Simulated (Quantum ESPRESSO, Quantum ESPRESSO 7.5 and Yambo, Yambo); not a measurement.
**SnSeS (1T monolayer (Janus)): a self-consistent loop beyond G0W0, cycle by cycle**

How far does self-consistency move the gap of SnSeS (1T monolayer (Janus))?

Program: Quantum ESPRESSO 7.5 and Yambo 5.3.0. Level of theory: PBE and many-body steps on it, plane waves. Results are calculated unless marked as measured.

### Step 1. The starting structure

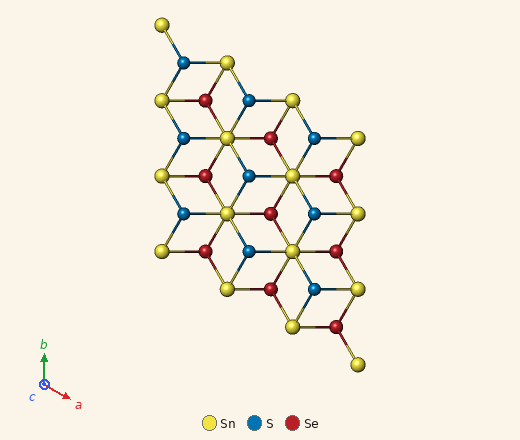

The cell as given, from above (tin yellow, sulfur blue, selenium red). 3×3×1 cells are drawn. Some periodic images of atoms are drawn too.

The cell holds 3 atoms: 1 Sn, 1 S and 1 Se. Its edges and angles: a = 3.789 Å, b = 3.789 Å, c = 15.000 Å, α = 90.0°, β = 90.0°, γ = 120.0°. Vacuum lies along c.

The structure was relaxed with PBE. The runs that relaxed it are not among those shown.

### Step 2. Empty states on the mesh, 6×6×1 mesh, 113 bands

This step: Quantum ESPRESSO 7.5; DFT, PBE, plane waves, norm-conserving pseudopotentials.

The sums over transitions need many empty states on a uniform mesh; this step solves for them.

Input file pw.in:

```
&control
  calculation = 'nscf'
  prefix = 'x'
  outdir = 'o'
  pseudo_dir = 'pseudo'
/
&system
  ibrav = 0
  nat = 3
  ntyp = 3
  ecutwfc = 104.0
  nbnd = 113
  force_symmorphic = .true.
/
&electrons
  conv_thr = 1e-9
  electron_maxstep = 80
  diago_full_acc = .true.
  diago_thr_init = 5e-6
/
ATOMIC_SPECIES
  Sn 118.71 Sn.upf
  S 32.06 S.upf
  Se 78.971 Se.upf
CELL_PARAMETERS angstrom
  3.7894614541 -0.0000000000 0.0000000000
  -1.8947307270 3.2817698859 0.0000000000
  0.0000000000 0.0000000000 15.0000000000
ATOMIC_POSITIONS crystal
  Sn 0.0000000000 0.0000000000 0.5034423707
  S 0.3333333333 0.6666666667 0.6008069445
  Se 0.6666666667 0.3333333333 0.3957506848
K_POINTS automatic
  6 6 1 0 0 0
```

On the command line:

```sh
OMP_NUM_THREADS=1 mpirun -n 4 pw.x -nk 4 -in pw.in > pw.out
```

Log:

```text
Program PWSCF v.7.5 starts

     This program is part of the open-source Quantum ESPRESSO suite
     for quantum simulation of materials; please cite
         "P. Giannozzi et al., J. Phys.:Condens. Matter 21 395502 (2009);
         "P. Giannozzi et al., J. Phys.:Condens. Matter 29 465901 (2017);
         "P. Giannozzi et al., J. Chem. Phys. 152 154105 (2020);
     in publications or presentations arising from this work. More details at

     Atomic positions and unit cell read from directory:
     o/x.save/

     Message from routine setup:
[...]
-207.3500-146.8413-146.8413-146.8098-129.6006 -85.3785 -85.3783 -85.3730
[...]
23.9340  24.7912  24.8204  24.9983  25.3696  25.3765  25.7798  26.0355
     [... 3 further rows ...]
    32.9300  33.2945  33.4373  33.6645  33.8268  33.8311  34.2729  34.3781
    34.5202

          k = 0.0000-0.5774 0.0000 ( 22552 PWs)   bands (ev):

     [... further k-points ...]

     highest occupied, lowest unoccupied level (ev):    -0.4541    0.5076

     XML data file, pseudopotentials, collected wavefunctions

=------------------------------------------------------------------------------=
   JOB DONE.
=------------------------------------------------------------------------------=
```

Wall time 56 s (4 MPI ranks of Arm Neoverse V1, shared host); peak memory 1.3 GiB; 3.7 min of CPU time.

Numbers from this step:

```yaml
gap: 0.9617 eV
k_of_the_valence_top: 0, 0, 0
k_of_the_conduction_bottom: 0, -0.5, 0
least_direct_gap: 1.359 eV
k_points_computed: 7
lowest_point_of_the_top_converged_band_above_the_valence_top: 34.78 eV
```

On this mesh the gap is 0.962 eV.

The density comes from a self-consistent run that is not shown.

### Step 3. Conversion and set-up

This step: Yambo 5.3.0; conversion and set-up on PBE, plane waves, norm-conserving pseudopotentials.

The states are converted to the many-body program's format and the q mesh is built.

On the command line:

```sh
(cd o/x.save; p2y > p2y.log; mv SAVE ../..); yambo > setup.log
```

Log:

```text
 Yambo, version 5.3.0

 [02] CORE Variables Setup
 =========================

  [02.01] Unit cells
  ==================

  Cell kind             :  HCP
  Atoms in the cell     :  Sn  S  Se
  number of Sn atoms    :  1
  number of S  atoms    :  1
  number of Se atoms    :  1

  List of atomic masses
  Mass of Sn    :  118.7100
  Mass of S     :  32.06000
  Mass of Se    :  78.97100

  List of atomic coordinates    : [cc]
  Sn1       :   0.00000   0.00000  14.27052  order 1
  S1       : -0.29506E-09   4.1344       17.030      order 2
[...]
BZ  Q-points                                      :   36

 K/Q-points units:
 rlu = crystal or reduced units; cc = cartesian coordinates; iku = interal k-units

 Q [1]          [rlu]:  0.000000  0.000000  0.000000
 Q [2]          [rlu]: -0.23073E-16  0.16667       0.0000
 Q [3]          [rlu]: -0.46145E-16  0.33333       0.0000
 Q [4]          [rlu]:  0.69218E-16 -0.50000       0.0000
 Q [5]          [rlu]:  0.166667  0.166667  0.000000
 Q [6]          [rlu]:  0.166667  0.333333  0.000000
 Q [7]          [rlu]:  0.333333  0.333333  0.000000

  [03.01] X indexes
  =================

   [03.01.01] Sigma indexes
   ========================

 [06] Game Over & Game summary
```

### Step 4. G0W0

Now the one-shot GW correction: screening in the RPA, then the self-energy of the levels asked for.

This step: G0W0 on PBE, plane waves, norm-conserving pseudopotentials.

Input file gw1.in:

```
HF_and_locXC
gw0
dyson
ppa
em1d
rim_cut
rim_w
RandQpts= 3000000
RandGvec= 100 RL
CUTGeo= "slab z"
RandGvecW= 9 RL
EXXRLvcs= 104 Ry
VXCRLvcs= 416 Ry
Chimod= "HARTREE"
% BndsRnXp
 1 | 113 |
%
NGsBlkXp= 8 Ry
% LongDrXp
 1 | 1 | 0 |
%
% GbndRnge
 1 | 113 |
%
DysSolver= "n"
ExtendOut
PPAPntXp= 27.21138 eV
% QPkrange
 1 | 7 | 19 | 31 |
%
```

On the command line:

```sh
OMP_NUM_THREADS=1 mpirun -n 4 yambo -F gw1.in -J gw1 -C gw1 > gw1.log
```

Log:

```text
 Yambo, version 5.3.0

 [02] CORE Variables Setup
 =========================

  [... cell, symmetries and grids as in the set-up ...]

  [02.05] Energies & Occupations
  ==============================

  [X] === General ===
  [X] Electronic Temperature                        :  0.000000  0.000000 [eV K]
  [X] Bosonic    Temperature                        :  0.000000  0.000000 [eV K]
  [X] Finite Temperature mode                       : no
  [X] El. density                                   :  0.27876E+24 [cm-3]
  [X] Fermi Level                                   : -0.454077 [eV]

  [X] === Gaps and Widths ===
  [X] Conduction Band Min                           :  0.961698 [eV]
  [X] Valence Band Max                              :  0.000000 [eV]
  [X] Filled Bands                                  :  26
  [X] Empty Bands                                   :   27  113
  [X] Direct Gap                                    :  1.358854 [eV]
  [X] Direct Gap localized at k                     :   4
  [X] Indirect Gap                                  :  0.961698 [eV]
  [X] Indirect Gap between kpts                     :   1   4
  [X] Last valence band width                       :  0.774653 [eV]
  [X] 1st conduction band width                     :  1.298098 [eV]

 [03] Transferred momenta grid and indexing
 ==========================================

 IBZ Q-points                                      :   7
 BZ  Q-points                                      :   36

 K/Q-points units:
 rlu = crystal or reduced units; cc = cartesian coordinates; iku = interal k-units

 Q [1]          [rlu]:  0.000000  0.000000  0.000000
 Q [2]          [rlu]: -0.23073E-16  0.16667       0.0000
 Q [3]          [rlu]: -0.46145E-16  0.33333       0.0000
 Q [4]          [rlu]:  0.69218E-16 -0.50000       0.0000
 Q [5]          [rlu]:  0.166667  0.166667  0.000000
 Q [6]          [rlu]:  0.166667  0.333333  0.000000
 Q [7]          [rlu]:  0.333333  0.333333  0.000000

 [04] Coloumb potential Random Integration (RIM)
 ===============================================

 Performing RIM of v_slab

  [04.01] RIM initialization
  ==========================

  * Diagonal components only detected *

  8 x (sBL volume)        :  0.043788 [a.u.]
  sBZ random points       :  3000000
  Points outside the sBZ  :  24001124
  RL volume               :  0.197045 [a.u.]
  Integrated volume       :  0.197036 [a.u.]

  [04.02] RIM integrals
  =====================

  Gamma point sphere radius             :  0.039649 [a.u.]
  Points outside the sphere             :  2398760
  [Int_sBZ(q=0) 1/q^2]*(Vol_sBZ)^(-1/3) =:  7.501586
                                 should be <:  7.795600

  Summary of Coulomb integrals for non-metallic bands |Q|[au] RIM/Bare

  Q [1] 0.100000E-4 0.962285 * Q [2] 0.168858 1.002944
  Q [5] 0.292471 1.025942 * Q [3] 0.337716 1.024230
  Q [6] 0.446756 1.017703 * Q [4] 0.506574 1.014875
  Q [7] 0.584941 1.011225
  Non-periodic chartesian directions : none
  Optical renormalization            :  28.34589 [au]
  Polarizability dimension           : length

 [05] Coloumb potential CutOffslab
 =================================

 Cut directionsZ
 Slab Cutoff:Z
 Symmetry test passed : yes

 [06] Dipoles
 ============

  [06.01] Setup: observables and procedures
  =========================================

  [WARNING] [x,Vnl] slows the Dipoles computation. To neglect it rename the ns.kb_pp file

 [07] Dynamic Dielectric Matrix (PPA)
 ====================================

 [WR./gw1//ndb.pp]---------------------------------------------------------------
  Brillouin Zone Q/K grids (IBZ/BZ)                :    7   36    7   36
  RL vectors                                       :  26593 [WF]
  Coulomb cutoff potential                         : slab z
  Electronic Temperature                           :  0.000000 [K]
  Bosonic    Temperature                           :  0.000000 [K]
  PPA    diel. fun.  energies                      : Perdew, Burke & Ernzerhof(X)+Perdew, Burke & Ernzerhof(C)
[...]
<20|nlXC|20> = -22.00258 -0.51537E-17 <20|lXC|20> = -14.44382  0.37763E-15
 <21|nlXC|21> = -17.45595 -0.13502E-16 <21|lXC|21> = -13.37277 -0.18882E-15
 <22|nlXC|22> = -15.60501 -0.84067E-17 <22|lXC|22> = -12.48867 -0.37763E-15
 <23|nlXC|23> = -15.92246  0.72498E-17 <23|lXC|23> = -13.31804 -0.18882E-15
 <24|nlXC|24> = -15.92246  0.68490E-18 <24|lXC|24> = -13.31804  0.18882E-15
[...]
Corrections @ K [2] :  [eV]
[...]
Corrections @ K [3] :  [eV]
[...]
Corrections @ K [4] :  [eV]
[...]
Corrections @ K [5] :  [eV]
[...]
Corrections @ K [6] :  [eV]
[...]
Corrections @ K [7] :  [eV]
[...]
<29|nlXC|29> = -6.924020 -0.23371E-18 <29|lXC|29> = -11.56987  0.90616E-31
 <30|nlXC|30> = -7.048952 -0.15643E-18 <30|lXC|30> = -12.38463 -0.81914E-27
 <31|nlXC|31> = -4.220576 -0.24079E-18 <31|lXC|31> = -8.707915  0.47204E-16

  [08.01] Hartree-Fock occupations report
  =======================================

  [Hartree-Fock] === General ===
  [Hartree-Fock] Electronic Temperature             :  0.000000  0.000000 [eV K]
  [Hartree-Fock] Bosonic    Temperature             :  0.000000  0.000000 [eV K]
  [Hartree-Fock] Finite Temperature mode            : no
  [Hartree-Fock] El. density                        :  0.27876E+24 [cm-3]
  [Hartree-Fock] Fermi Level                        : -0.454077 [eV]

  [Hartree-Fock] === Gaps and Widths ===
  [Hartree-Fock] Conduction Band Min                :  4.145720 [eV]
  [Hartree-Fock] Valence Band Max                   : -2.020855 [eV]
  [Hartree-Fock] Filled Bands                       :  26
  [Hartree-Fock] Empty Bands                        :   27  113
  [Hartree-Fock] Direct Gap                         :  6.884259 [eV]
  [Hartree-Fock] Direct Gap localized at k          :   4
  [Hartree-Fock] Indirect Gap                       :  6.166574 [eV]
  [Hartree-Fock] Indirect Gap between kpts          :   1   4
  [Hartree-Fock] Last valence band width            :  1.406676 [eV]
  [Hartree-Fock] 1st conduction band width          :  1.797786 [eV]

 [09] Dyson equation: Newton solver
 ==================================

  [09.01] RIM-W interpolation
  ===========================

  [WARNING] RIM-W works only for 2D semiconductors with slab cutoff
  Found compatible q grid: 2D
  q_min[ 1 ]:  0.16667      0.37624E-11   0.0000     [rlu]
   0.166667  0.083333  0.000000 [iku]
  q_min[ 2 ]:  0.23073E-16  0.16667       0.0000     [rlu]
   0.23073E-16  0.16667       0.0000     [iku]
  G-vectors :   9
  G-vectors loaded:   63
  Number of interpolated frequencies:  2

  Evaluating coefficients q = 0
  Evaluating coefficients q = 0

  [09.02] RIM-W integrals
  =======================

  8 x (sBL volume)        :  0.043788 [a.u.]
  sBZ random points       :  3000000
  Points outside the sBZ  :  24001124
  RL volume               :  0.197045 [a.u.]
  Integrated volume       :  0.197036 [a.u.]

  [09.03] RIM integrals
  =====================

  Comparison between head Wc = W - v averages: < Wc > [au] RIM-W/RIM

   < -Wc [Q = 1] > 0.316170E-1 0.352137E-4 * < -Wc [Q = 2] > 0.005288 0.005116
   < -Wc [Q = 3] > 0.101319E-2 0.994701E-3 * < -Wc [Q = 4] > 0.350373E-3 0.346493E-3
   < -Wc [Q = 5] > 0.001466 0.001436 * < -Wc [Q = 6] > 0.497563E-3 0.492681E-3
   < -Wc [Q = 7] > 0.242075E-3 0.240863E-3

  Comparison between head Wc = W - v averages: < Wc > [au] RIM-W/RIM

   < -Wc [G = 1,G`=0] > 0.316170E-1 0.352137E-4 * < -Wc [G = 2,G`=0] >-0.001827 0.000000
   < -Wc [G = 3,G`=0] >-0.001827 0.000000 * < -Wc [G = 4,G`=0] >-0.989570E-5  0.00000
   < -Wc [G = 5,G`=0] >-0.987760E-5  0.00000 * < -Wc [G = 6,G`=0] > 0.143698E-3  0.00000
   < -Wc [G = 7,G`=0] > 0.143678E-3  0.00000 * < -Wc [G = 8,G`=0] >-0.257684E-4  0.00000
   < -Wc [G = 9,G`=0] >-0.257667E-4  0.00000

 [10] G0W0 (W PPA)
 =================

 [  GW  ] Bands range     :    1  113
 [GW/PPA] G damping       :  0.100000 [eV]

 QP @ state[ 1 ] K range:   1   7
 QP @ state[ 1 ] b range:  19  31

  Sc/G bands                                       :    1  113
  Sc/G damping                                     :  0.100000 ev
  Sc bands terminator                              : no
  Sx RL components                                 :  22635

  QP @ state[ 1 ] K range                          :   1   7
  QP @ state[ 1 ] b range                          :  19  31
  GF energies kind                                 : Perdew, Burke & Ernzerhof(X)+Perdew, Burke & Ernzerhof(C)
  GF WF`s kind                                     : Perdew, Burke & Ernzerhof(X)+Perdew, Burke & Ernzerhof(C)
  Xs energies kind                                 : Perdew, Burke & Ernzerhof(X)+Perdew, Burke & Ernzerhof(C)
  Xs WF`s kind                                     : Perdew, Burke & Ernzerhof(X)+Perdew, Burke & Ernzerhof(C)

 [14] Game Over & Game summary
```

This step gave:

| Item | Value |
| --- | --- |
| G0W0 gap on the mesh | 2.166 eV |
| starting gap on the mesh | 0.9617 eV |
| k of the valence top | 0, 0, 0 |
| k of the conduction bottom | 0, -0.5, 0 |
| least direct G0W0 gap on the computed points | 2.680 eV |
| Z at the valence top | 0.7586 |
| Z at the conduction bottom | 0.7711 |

The gap on the mesh goes from 0.96 eV to 2.17 eV, a correction of +1.20 eV.

### Step 5. evGW0, cycle 1

This step: evGW0 on PBE, plane waves, norm-conserving pseudopotentials.

gw2.in, as its differences from gw1.in of step 4:

```diff
@@ -30 +30,2 @@
 %
+GfnQPdb= "E < ./gw1/ndb.QP"
```

On the command line:

```sh
OMP_NUM_THREADS=1 mpirun -n 4 yambo -F gw2.in -J gw2,gw1_W -C gw2 > gw2.log
```

Log:

```text
 Yambo, version 5.3.0

 [02] CORE Variables Setup
 =========================

  [... cell, symmetries and grids as in the set-up ...]

  [02.05] Energies & Occupations
  ==============================

  [X] === General ===
  [X] Electronic Temperature                        :  0.000000  0.000000 [eV K]
  [X] Bosonic    Temperature                        :  0.000000  0.000000 [eV K]
  [X] Finite Temperature mode                       : no
  [X] El. density                                   :  0.27876E+24 [cm-3]
  [X] Fermi Level                                   : -0.454077 [eV]

  [X] === Gaps and Widths ===
  [X] Conduction Band Min                           :  0.961698 [eV]
  [X] Valence Band Max                              :  0.000000 [eV]
  [X] Filled Bands                                  :  26
  [X] Empty Bands                                   :   27  113
  [X] Direct Gap                                    :  1.358854 [eV]
  [X] Direct Gap localized at k                     :   4
  [X] Indirect Gap                                  :  0.961698 [eV]
  [X] Indirect Gap between kpts                     :   1   4
  [X] Last valence band width                       :  0.774653 [eV]
  [X] 1st conduction band width                     :  1.298098 [eV]

 [03] Transferred momenta grid and indexing
 ==========================================

 IBZ Q-points                                      :   7
 BZ  Q-points                                      :   36

 K/Q-points units:
 rlu = crystal or reduced units; cc = cartesian coordinates; iku = interal k-units

 Q [1]          [rlu]:  0.000000  0.000000  0.000000
 Q [2]          [rlu]: -0.23073E-16  0.16667       0.0000
 Q [3]          [rlu]: -0.46145E-16  0.33333       0.0000
[...]
[G+QP] Indirect Gap                               :  2.165945 [eV]
  [G+QP] Indirect Gap between kpts                  :   1   4
  [G+QP] Last valence band width                    :  0.995599 [eV]
  [G+QP] 1st conduction band width                  :  1.479009 [eV]

  [coarse-grid] Minimum Bare Gap        [ev]:  0.961698
  [coarse-grid] Minimum Gap Correction  [ev]:  1.204247

  Eqp @ K [1]
  -195.4871 -138.4159 -138.4159 -138.3861 -122.1545  -80.4444  -80.4444  -80.4394
  -44.26899 -44.26899 -44.24149 -44.24149 -44.23169 -20.27329 -20.27329 -20.24528
  -20.22980 -20.22980 -12.96001 -11.53709  -5.60552  -1.40671  -1.06605  -1.06621
[...]
Eqp @ K [2]
[...]
Eqp @ K [3]
[...]
Eqp @ K [4]
[...]
Eqp @ K [5]
[...]
Eqp @ K [6]
[...]
Eqp @ K [7]
[...]
12.27086  12.66058  12.91899  13.03823  13.20362  15.14516  15.26381  15.69187
   15.72597  16.20028  16.49070  17.52856  18.36185  18.36485  18.68693  18.76224

 [08] Dipoles
 ============

  [08.01] Setup: observables and procedures
  =========================================

 [09] Dynamic Dielectric Matrix (PPA)
 ====================================

  Sc/G bands                                       :    1  113
  Sc/G damping                                     :  0.100000 ev
  Sc bands terminator                              : no
  Sx RL components                                 :  22635

  QP @ state[ 1 ] K range                          :   1   7
  QP @ state[ 1 ] b range                          :  19  31
  GF energies kind                                 : Perdew, Burke & Ernzerhof(X)+Perdew, Burke & Ernzerhof(C)+ E < ./gw1/ndb.QP + @E Fit
  GF WF`s kind                                     : Perdew, Burke & Ernzerhof(X)+Perdew, Burke & Ernzerhof(C)
  Xs energies kind                                 : Perdew, Burke & Ernzerhof(X)+Perdew, Burke & Ernzerhof(C)
  Xs WF`s kind                                     : Perdew, Burke & Ernzerhof(X)+Perdew, Burke & Ernzerhof(C)

 [16] Game Over & Game summary
```

Numbers from this step:

* quasiparticle gap on the mesh: 2.330 eV
* gap of the density functional on the mesh: 0.9617 eV
* k of the valence top: 0, 0, 0
* k of the conduction bottom: 0, -0.5, 0
* least direct quasiparticle gap on the computed points: 2.858 eV
* Z at the valence top: 0.7632
* Z at the conduction bottom: 0.7961

Against G0W0 in Yambo (6×6×1 mesh, 113 bands, screening to 108.8 eV, Godby-Needs plasmon pole), the gap moves by +0.164 eV.

The program's own table gives 2.575 eV, which is too large where the input levels are shifted: this version takes Σc at the unshifted level E₀, yet steps from the shifted one. The value above is the Newton step from E₀, E₀ + Z(Σc + Σx − Vxc), rebuilt from the printed columns.

### Step 6. evGW0, cycle 2

The corrected levels of the last cycle go back in.

gw3.in, as its differences from gw2.in of step 5:

```diff
@@ -30,2 +30,2 @@
 %
-GfnQPdb= "E < ./gw1/ndb.QP"
+GfnQPdb= "E < ./gw2_fix/ndb.QP"
```

On the command line:

```sh
OMP_NUM_THREADS=1 mpirun -n 4 yambo -F gw3.in -J gw3,gw1_W -C gw3 > gw3.log
```

Log:

```text
 Yambo, version 5.3.0

 [02] CORE Variables Setup
 =========================

  [... cell, symmetries and grids as in the set-up ...]

  [02.05] Energies & Occupations
  ==============================

  [X] === General ===
  [X] Electronic Temperature                        :  0.000000  0.000000 [eV K]
  [X] Bosonic    Temperature                        :  0.000000  0.000000 [eV K]
  [X] Finite Temperature mode                       : no
  [X] El. density                                   :  0.27876E+24 [cm-3]
[...]
Sx RL components                                 :  22635

  QP @ state[ 1 ] K range                          :   1   7
  QP @ state[ 1 ] b range                          :  19  31
  GF energies kind                                 : Perdew, Burke & Ernzerhof(X)+Perdew, Burke & Ernzerhof(C)+ E < ./gw1/ndb.QP + @E Fit+ E < ./gw2_fix/
  GF WF`s kind                                     : Perdew, Burke & Ernzerhof(X)+Perdew, Burke & Ernzerhof(C)
  Xs energies kind                                 : Perdew, Burke & Ernzerhof(X)+Perdew, Burke & Ernzerhof(C)
  Xs WF`s kind                                     : Perdew, Burke & Ernzerhof(X)+Perdew, Burke & Ernzerhof(C)

 [16] Game Over & Game summary
```

Numbers from this step:

- quasiparticle gap on the mesh: 2.351 eV
- gap of the density functional on the mesh: 0.9617 eV
- k of the valence top: 0, 0, 0
- k of the conduction bottom: 0, -0.5, 0
- least direct quasiparticle gap on the computed points: 2.881 eV

Against the cycle before, the gap moves by +0.021 eV.

The program's own table gives 2.626 eV, which is too large where the input levels are shifted: this version takes Σc at the unshifted level E₀, yet steps from the shifted one. The value above is the Newton step from E₀, E₀ + Z(Σc + Σx − Vxc), rebuilt from the printed columns.

(Part 1 of 2 ends here.)

[Paths, hosts, dates, memory and timing lines, banners, echoed tables and standing remarks are left out of the program output.]

[Logs are printed without paths, hosts, clocks, repeated set-up lines and the standing remarks that a program may print on its own settings, such as how far it seeks lower states.]

[Runs of the session that timed out or met a known fault of the program may be left out.]

[Hosts, paths, dates, database ids (printed as entryN), source tags and the programs' standing remarks are cut or masked in the printed files.]
